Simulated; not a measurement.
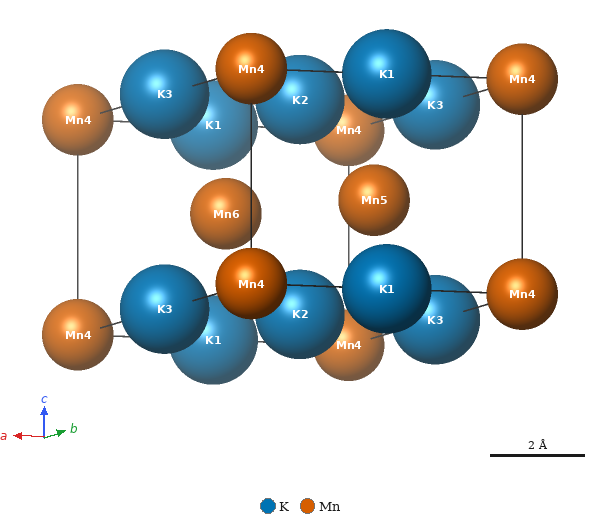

Figure 1. The input geometry (spheres-only view of the cell of the calculation, seen at an oblique angle; atoms are numbered from 1 in the order of the input).

**Run report: KMn, single-point calculation**

- system: KMn (6 atoms in the cell)
- method: DFT PBE, scalar-relativistic, plane waves, PAW, spin-polarised

The structure was built on a prototype by a generator; it need not be a known phase. It belongs to a series of runs on one base structure; here: CoSn type (P6/mmm, No. 191). Figures and captions count atoms from 1; the log counts them from 0 in places.

**Log**
```
Engine: dft, x86_64-unknown-linux-gnu
Pseudopotentials: kind: paw
Pseudopotential: K, paw, valence charge 9, recommended cutoff 420 eV (normal), K.paw
Pseudopotential: Mn, paw, valence charge 15, recommended cutoff 420 eV (normal), Mn.paw
Functional definition: PBE
  parameter kappa = 0.804
  parameter beta = 0.06672455060314922
  exchange = pbe_x(kappa = kappa, mu = beta*pi^2/3)
  correlation = pbe_c(beta = beta)
Crystal: 6 atoms, lattice volume = 142.205 Å³
Basis set: ecut = 420 eV, 2775 PW (Γ), exchange–correlation on 80×80×64 points (8 copies of the dense FFT grid, shifted against one another)
Bands: 51, of which v1, the nominal top of the filled ones, is band 36 counted from 1 (35 counted from 0)
Symmetry: 24 space group operations
Space group: P6/mmm (ITA 191), of the structure as read, at distance tolerance 5.2e-5 Å
Magnetic group: BNS 191.233 (UNI 1463), of the structure as read, at distance tolerance 5.2e-5 Å
k-points: 21 of 144
Non-local potential: K, projectors of the file, l = 0: 3, l = 1: 2, l = 2: 2
Non-local potential: Mn, projectors of the file, l = 0: 3, l = 1: 2, l = 2: 3, l = 3: 1
PAW form: soft (Blöchl's): semilocal exchange-correlation on the pseudo side does not see the compensation charge
PAW one-centre angular grid: K, 110 points (default); XC on 64 Gauss nodes
PAW one-centre angular grid: Mn, 590 points (default); XC on 64 Gauss nodes
Initial density: superposition of atomic densities (chi_scale 0.1, normalization cell)
Starting moments: Σ|m| = 12 μB on 3 of 6 sites
Initial wavefunctions: pseudopotential atomic-orbital guess
Functional: x = pbe(κ = 0.804, μ = 0.2195149727645171), c = pbe(β = 0.06672455060314922)
SCF iter   1: F=—  HF=-16298.713590 eV  |F-HF|=—  |Δ(HF+E_count)|=         —  Δρ=6.74e-2 (↑4.21e-2 ↓6.74e-2)  dr2=1.82e1  dr2_m=7.12e-1  M=11.424 μB ∫|m|=11.591 μB  β_m=0.30  ethr=3.10e-3  ⟨swp⟩=8.1  Hψ=8463  notcnv=0  defer=3
preconditioner: auto → Kerker (q_TF=auto, 2.436 Å⁻¹)  [metal: Δε(μ)=0.004 eV  Ē_g=9.526 eV  σ=0.100 eV  W_gap=0.02  n_scr=26 (ndim 8)  ℏωp=20.2 eV  f_vac=0.000  D(μ)=11.22/eV (n_scr^D=136)]
spin=Collinear: Kerker preconditioning applied to the charge; magnetization (m = ρ↑ − ρ↓) channel mixes plain (no charge-response kernel on spin).
SCF iter   2: F=—  HF=-16297.545657 eV  |F-HF|=—  |Δ(HF+E_count)|=    1.17e0  Δρ=9.35e-2 (↑1.86e-2 ↓9.35e-2)  dr2=2.43e1  dr2_m=2.09e0  M=11.673 μB ∫|m|=12.006 μB  β_m=0.30  ethr=3.10e-3  ⟨swp⟩=3.1  Hψ=4477  notcnv=0  defer=193
SCF iter   3: F=—  HF=-16297.233170 eV  |F-HF|=—  |Δ(HF+E_count)|=   3.12e-1  Δρ=5.19e-2 (↑1.28e-2 ↓5.19e-2)  dr2=7.87e0  dr2_m=6.98e-1  M=11.982 μB ∫|m|=12.253 μB  β_m=0.30  ethr=3.10e-3  ⟨swp⟩=3.1  Hψ=4059  notcnv=0  defer=195
Mixer restart at iter 3: flushing history
spin-set hold released at iteration 3 (the charge has settled, or the pull on large starting moments outlasts its swing): the magnetisation degrees of freedom join the quasi-Newton model from the next iteration; the mixer history was flushed
SCF iter   4: F=—  HF=-16297.168496 eV  |F-HF|=—  |Δ(HF+E_count)|=   6.47e-2  Δρ=6.52e-2 (↑1.85e-2 ↓6.52e-2)  dr2=1.39e1  dr2_m=7.94e-1  M=11.858 μB ∫|m|=12.269 μB  β_m=0.18  ethr=3.10e-3  ⟨swp⟩=2.7  Hψ=4209  notcnv=0  defer=195
SCF iter   5: F=—  HF=-16296.746766 eV  |F-HF|=—  |Δ(HF+E_count)|=   4.22e-1  Δρ=1.68e-2 (↑9.07e-3 ↓1.68e-2)  dr2=4.42e-1  dr2_m=1.57e-1  M=12.105 μB ∫|m|=12.524 μB  β_m=0.28  ethr=3.10e-3  ⟨swp⟩=2.3  Hψ=2884  notcnv=0  defer=197
SCF iter   6: F=—  HF=-16296.728448 eV  |F-HF|=—  |Δ(HF+E_count)|=   1.83e-2  Δρ=7.98e-3 (↑7.98e-3 ↓6.24e-3)  dr2=1.95e-1  dr2_m=4.05e-2  M=12.069 μB ∫|m|=12.558 μB  β_m=0.34  ethr=6.14e-4  ⟨swp⟩=2.0  Hψ=2969  notcnv=0  defer=207
SCF iter   7: F=—  HF=-16296.729814 eV  |F-HF|=—  |Δ(HF+E_count)|=   1.37e-3  Δρ=7.29e-3 (↑3.14e-3 ↓7.29e-3)  dr2=1.52e-1  dr2_m=1.43e-2  M=12.097 μB ∫|m|=12.702 μB  β_m=0.43  ethr=2.72e-4  ⟨swp⟩=2.2  Hψ=2870  notcnv=0  defer=209
SCF iter   8: F=—  HF=-16296.727354 eV  |F-HF|=—  |Δ(HF+E_count)|=   2.46e-3  Δρ=3.19e-3 (↑1.09e-3 ↓3.19e-3)  dr2=1.60e-2  dr2_m=4.04e-3  M=12.121 μB ∫|m|=12.781 μB  β_m=0.71  ethr=2.11e-4  ⟨swp⟩=1.6  Hψ=2480  notcnv=0  defer=206
SCF iter   9: F=—  HF=-16296.729390 eV  |F-HF|=—  |Δ(HF+E_count)|=   2.04e-3  Δρ=8.40e-4 (↑3.38e-4 ↓8.40e-4)  dr2=1.46e-3  dr2_m=1.85e-4  M=12.115 μB ∫|m|=12.800 μB  β_m=0.82  ethr=2.23e-5  ⟨swp⟩=2.0  Hψ=2510  notcnv=0  defer=206
SCF iter  10: F=—  HF=-16296.729496 eV  |F-HF|=—  |Δ(HF+E_count)|=   1.07e-4  Δρ=6.04e-4 (↑1.32e-4 ↓6.04e-4)  dr2=6.22e-4  dr2_m=1.33e-4  M=12.118 μB ∫|m|=12.800 μB  β_m=0.91  ethr=2.03e-6  ⟨swp⟩=1.5  Hψ=2086  notcnv=0  defer=206
SCF iter  11: F=—  HF=-16296.729542 eV  |F-HF|=—  |Δ(HF+E_count)|=   4.60e-5  Δρ=7.04e-4 (↑9.13e-5 ↓7.04e-4)  dr2=1.15e-3  dr2_m=1.62e-4  M=12.120 μB ∫|m|=12.800 μB  β_m=0.94  ethr=8.64e-7  ⟨swp⟩=1.8  Hψ=2171  notcnv=0  defer=206
SCF iter  12: F=—  HF=-16296.729505 eV  |F-HF|=—  |Δ(HF+E_count)|=   3.78e-5  Δρ=3.20e-4 (↑5.13e-5 ↓3.20e-4)  dr2=2.24e-4  dr2_m=3.49e-5  M=12.121 μB ∫|m|=12.799 μB  β_m=0.97  ethr=8.64e-7  ⟨swp⟩=1.2  Hψ=1945  notcnv=0  defer=206
SCF iter  13: F=—  HF=-16296.729504 eV  |F-HF|=—  |Δ(HF+E_count)|=   1.62e-7  Δρ=1.18e-4 (↑3.87e-5 ↓1.18e-4)  dr2=5.05e-5  dr2_m=2.49e-6  M=12.121 μB ∫|m|=12.797 μB  β_m=0.99  ethr=3.11e-7  ⟨swp⟩=1.7  Hψ=2094  notcnv=0  defer=206
SCF iter  14: F=—  HF=-16296.729492 eV  |F-HF|=—  |Δ(HF+E_count)|=   1.21e-5  Δρ=3.42e-5 (↑2.89e-5 ↓3.42e-5)  dr2=4.10e-6  dr2_m=1.16e-7  M=12.122 μB ∫|m|=12.798 μB  β_m=0.87  ethr=7.01e-8  ⟨swp⟩=1.7  Hψ=2332  notcnv=0  defer=206
SCF iter  15: F=—  HF=-16296.729492 eV  |F-HF|=—  |Δ(HF+E_count)|=   5.38e-7  Δρ=1.31e-5 (↑2.63e-6 ↓1.31e-5)  dr2=3.49e-7  dr2_m=5.54e-8  M=12.121 μB ∫|m|=12.797 μB  β_m=0.88  ethr=5.69e-9  ⟨swp⟩=2.0  Hψ=2396  notcnv=0  defer=206
SCF iter  16: F=—  HF=-16296.729492 eV  |F-HF|=—  |Δ(HF+E_count)|=  7.79e-10  Δρ=9.50e-6 (↑1.85e-6 ↓9.50e-6)  dr2=2.69e-7  dr2_m=2.05e-8  M=12.121 μB ∫|m|=12.797 μB  β_m=0.94  ethr=1.39e-10  ⟨swp⟩=9.3  Hψ=7978  notcnv=0
SCF iter  17: F=-16296.729492 eV  HF=-16296.729492 eV  |F-HF|=7.13e-10  |Δ(HF+E_count)|=   1.09e-8  Δρ=7.09e-7 (↑4.04e-7 ↓7.09e-7)  dr2=1.73e-9  dr2_m=6.43e-11  M=12.121 μB ∫|m|=12.797 μB  ethr=1.39e-10  ⟨swp⟩=2.0  Hψ=5753  notcnv=0
SCF 1 converged in 17 iterations: F = -16296.729492 eV  dr2 = 1.73e-9
  greatest PAW one-centre occupation: 1.003 electrons in one spin orbital (limit 2), on the Mn atom at site 3 (counted from 0), in its partial waves of l = 1
```

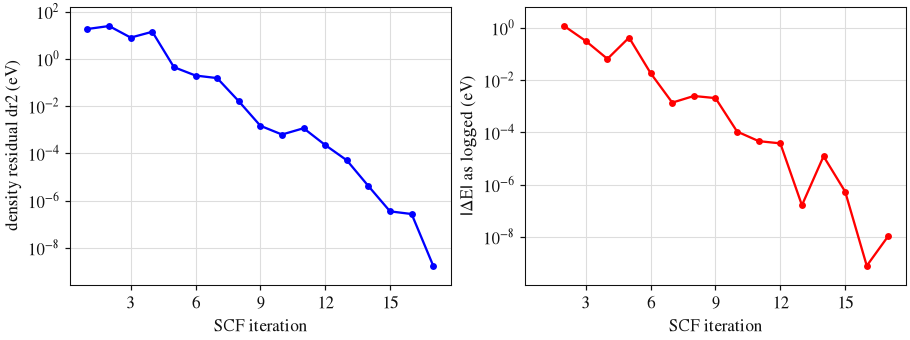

Figure 2. Convergence of the self-consistent field: density residual dr2 and size of the energy change against the SCF iteration. The residual falls almost steadily, with no more than small rises.

```
SCF converged after 17 iterations
Magnetization: 12.1213 μB (42.0606 up, 29.9394 down)
Absolute magnetization: 12.8005 μB (∫|ρ↑−ρ↓|, with the PAW one-centre terms)
Spin contamination: 0.4320 ħ² per cell (⟨S²⟩ above its minimum at these occupations)
Per-site moments (μB) at R_I (Å): [(-0.025076451699205426, 1.203625917981777), (-0.02507645169920683, 1.2036259179817772), (-0.025076451699206363, 1.203625917981777), (4.053879081402525, 1.2131939463121642), (3.9175842962270537, 1.203625917981777), (3.917584296227053, 1.203625917981777)]
Free energy (F): -16296.729492 eV
Harris-Foulkes:  -16296.729492 eV  (|F-HF|=7.13e-10)
Internal energy: -16296.695414 eV  (E = F + TS)
E sigma→0 (E₀):  -16296.712453 eV
Entropy (-TS):   -0.034078 eV (-5.680 meV/atom)
Fermi energy:    8.691414 eV
--- Per-component energies (eV) ---
  E_band       = -1229.069571
  E_kinetic    = 1680.141608
  E_local      = -9225.360624  (includes V_loc(G=0)·N_el)
  E_nonlocal   = 802.962584
  E_hartree    = 3728.368088
  E_xc         = -740.276358
  E_vxc        = -922.982085  (∫ρ·V_xc dr)
  E_paw        = -6269.152301  (= ΣΔE_a)
  E_vpaw       = -1020.570034  (= ΣTr[D̂ρ^β])
  E_aug_tail   = -0.000038  (compensation charges beyond the density's cutoff)
  E_ewald      = -6273.378373
  E_smearing   = -0.034078  (= −TS)
  E_closure    = 0.000000  (closes the sum)
  Σ components = -16296.729492   (vs F -16296.729492, Δ=0.00e0)
--- Forces (eV/Å), atoms counted from 1 ---
  atom   1  K      0.00000000     0.00000000    -0.00000000
  atom   2  K      0.00000000     0.00000000    -0.00000000
  atom   3  K     -0.00000000     0.00000000     0.00000000
  atom   4  Mn    -0.00000000     0.00000000     0.00000000
  atom   5  Mn     0.00000000    -0.00000000    -0.00000000
  atom   6  Mn     0.00000000     0.00000000     0.00000000
  max |Σ_I F_I| component: 6.94e-18 eV/Å
--- Stress (GPa, compression-positive) ---
       13.523366       0.000000       0.000000
        0.000000      13.523366       0.000000
        0.000000       0.000000      13.785517
  P = ⅓ Tr σ = 13.6107 GPa (136.107 kbar)
--- Band table (eV; the first three rows and the last of 42) ---
  k-point 0 ↑: bands = ["-72.6705", "-72.4536", "-72.4527", "-41.4666", "-41.4666", "-41.4179", "-41.3141", "-41.3141", "-41.3059", "-41.3059", "-41.0811", "-41.0795", "-23.1956", "-22.7520", "-22.7520", "-8.1126", "-7.1427", "-7.1427", "-6.7117", "-6.2733", "-6.2733", "-5.8333", "-5.6752", "-5.6752", "3.9826", "5.6567", "5.6567", "5.7566", "5.7850", "5.7850", "5.8900", "5.9427", "5.9427", "6.1150", "6.1150", "6.1565", "6.1565", "6.2375", "6.2375", "6.5680", "7.1637", "9.6044", "9.7609", "9.7609", "10.2958", "11.1508", "11.1508", "11.3050", "11.3293", "12.7119", "12.7119"]
  k-point 1 ↑: bands = ["-72.6704", "-72.4536", "-72.4527", "-41.4666", "-41.4666", "-41.4179", "-41.3140", "-41.3140", "-41.3059", "-41.3059", "-41.0813", "-41.0796", "-23.1926", "-22.7520", "-22.7520", "-8.0931", "-7.1426", "-7.1426", "-6.7745", "-6.2826", "-6.2826", "-5.8325", "-5.6766", "-5.6766", "4.5197", "5.6170", "5.6170", "5.7421", "5.7492", "5.7492", "5.9175", "5.9175", "6.0993", "6.1059", "6.1059", "6.1399", "6.1399", "6.1762", "6.3291", "6.3291", "7.1494", "8.8747", "9.7510", "10.3617", "10.3617", "11.1023", "11.1023", "11.8209", "12.0605", "12.6161", "12.6161"]
  k-point 2 ↑: bands = ["-72.6705", "-72.4536", "-72.4527", "-41.4666", "-41.4666", "-41.4179", "-41.3140", "-41.3140", "-41.3059", "-41.3059", "-41.0814", "-41.0796", "-23.1896", "-22.7520", "-22.7520", "-8.0733", "-7.1425", "-7.1425", "-6.8356", "-6.2919", "-6.2919", "-5.8318", "-5.6779", "-5.6779", "5.4961", "5.4972", "5.5601", "5.5601", "5.6883", "5.6883", "5.8266", "5.9250", "5.9250", "6.0932", "6.0932", "6.2165", "6.2165", "6.3586", "6.3586", "6.5449", "6.6989", "8.6758", "8.9147", "10.9991", "10.9991", "11.2476", "11.2476", "11.7506", "12.3467", "12.3467", "12.5359"]
  k-point 20 ↓: bands = ["-68.5059", "-68.4076", "-68.4076", "-37.4158", "-37.4158", "-37.3200", "-37.3200", "-37.2497", "-37.2366", "-37.2308", "-37.2308", "-37.2250", "-22.9941", "-22.9941", "-22.7677", "-7.2640", "-7.2640", "-6.9304", "-6.5798", "-6.5798", "-6.3073", "-6.2987", "-6.2987", "-6.0539", "7.4912", "7.4912", "7.6082", "8.0400", "8.5890", "8.5890", "8.8653", "8.8653", "9.1330", "9.1330", "9.2008", "9.2008", "9.3781", "9.4206", "9.8155", "10.1573", "10.1686", "10.1686", "10.2327", "10.7235", "10.7235", "11.5523", "11.5523", "12.3431", "12.3431", "13.1266", "13.9733"]
--- Löwdin populations: 6 sites ---
  site symbol       q [e]    m [muB]
     0      K      8.5606    -0.0616
     1      K      8.5606    -0.0616
     2      K      8.5606    -0.0616
     3     Mn     14.9937     4.3210
     4     Mn     15.0372     4.1868
     5     Mn     15.0372     4.1868
  spilling = 0.017362 (of n_electrons = 72.000000)
```

**File populations.tsv**
```
# site	symbol	l	j	q_up	q_dn
# orbitals = lowdin
# n_electrons = 72.000000
# spilling = 0.017362
0	K	0_3S	-	0.983070	0.983708
0	K	0_4S	-	0.276608	0.350091
0	K	1_3P	-	2.989800	2.977308
1	K	0_3S	-	0.983070	0.983708
1	K	0_4S	-	0.276608	0.350091
1	K	1_3P	-	2.989800	2.977308
2	K	0_3S	-	0.983070	0.983708
2	K	0_4S	-	0.276608	0.350091
2	K	1_3P	-	2.989800	2.977308
3	Mn	0_3S	-	0.998914	0.999112
3	Mn	0_4S	-	0.717077	0.552971
3	Mn	1_3P	-	2.998318	2.997787
3	Mn	2_3D	-	4.943026	0.786509
4	Mn	0_3S	-	0.998961	0.999126
4	Mn	0_4S	-	0.698615	0.564134
4	Mn	1_3P	-	2.998404	2.997880
4	Mn	2_3D	-	4.916051	0.864050
5	Mn	0_3S	-	0.998961	0.999126
5	Mn	0_4S	-	0.698615	0.564134
5	Mn	1_3P	-	2.998404	2.997880
5	Mn	2_3D	-	4.916051	0.864050
```

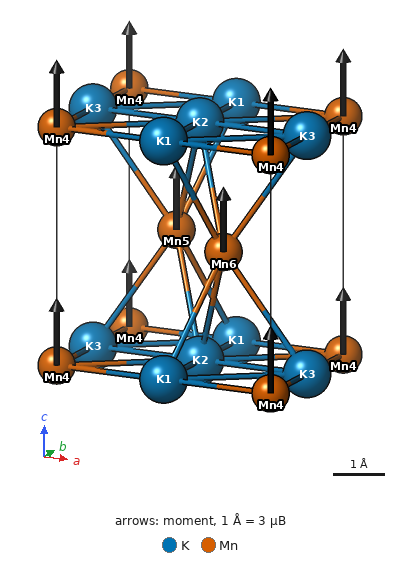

Figure 3. Magnetic moments of the sites as black arrows (ball-and-stick view of the cell of the calculation, seen slightly off an axis; atoms are numbered from 1 in the order of the input); small moments hardly show. The run is collinear, so the axis drawn is arbitrary. Site moments: Mn4 (4.05 μB); Mn5, Mn6 (3.92 μB). They are counted near the atoms and needn't add up to the moment of the cell.

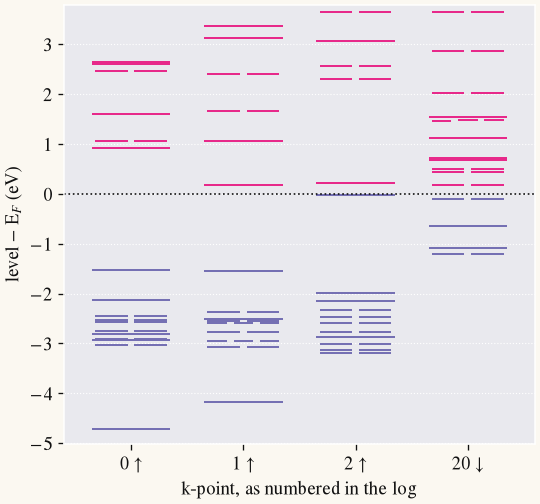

Figure 4. Kohn–Sham levels near the Fermi level (dotted) at the few k-points that the log prints; levels within 0.02 eV of each other stand side by side. The system is metallic on the full mesh.

This output came from the following input.

**Input file**
```yaml
crystal:
  lattice:
    - [5.882152467, 0.0, 0.0]
    - [-2.9410762335, 5.0940934653, 0.0]
    - [0.0, 0.0, 4.7458275586]
  atoms:
    - { symbol: K, position: [0.5, 0.0, 0.0] }
    - { symbol: K, position: [0.5, 0.5, 0.0] }
    - { symbol: K, position: [0.0, 0.5, 0.0] }
    - { symbol: Mn, position: [0.0, 0.0, 0.0], spin: 4.0 }
    - { symbol: Mn, position: [0.3333333333, 0.6666666667, 0.5], spin: 4.0 }
    - { symbol: Mn, position: [0.6666666667, 0.3333333333, 0.5], spin: 4.0 }
basis:
  ecutwfc: 420
kpoints:
  mp_grid: { grid: [6, 6, 4] }
hamiltonian:
  xc: pbe
scf:
  occupations: { method: gaussian, width: 0.1 }
  lower_state_search: "off"
output:
  forces: true
  stress: true
  eigenvalues: true
  populations: true
magnetization:
  spin_polarized: true
```

Command:
```bash
dft run input.yaml --threads 1 --pin off --max-ram 2560MiB --backend cpu --events-out ev --progress --plain --runs-dir out
```

**Key numbers**

```json
{"quantity": "outcome", "value": "converged"}
{"quantity": "space group (tolerance 0.01 Å)", "value": "P6/mmm (191)"}
{"quantity": "electrons treated", "value": "72"}
{"quantity": "free energy", "value": "−16296.7295 eV"}
{"quantity": "Fermi energy", "value": "8.691 eV"}
{"quantity": "gap on the k-point mesh", "value": "none (metallic)"}
{"quantity": "net moment of the cell", "value": "12.12 μB"}
{"quantity": "integrated absolute moment", "value": "12.80 μB"}
{"quantity": "pressure", "value": "13.61 GPa"}
{"quantity": "largest force (length of the vector)", "value": "under 0.001 eV/Å"}
{"quantity": "hardware", "value": "1 thread of Intel Xeon (Granite Rapids), 192 GiB of memory available, shared host"}
{"quantity": "wall time", "value": "14 s"}
{"quantity": "peak memory", "value": "0.57 GiB"}
```

**Remarks**

The cell is under a pressure of 13.6 GPa at this level, so it is not at its equilibrium volume.
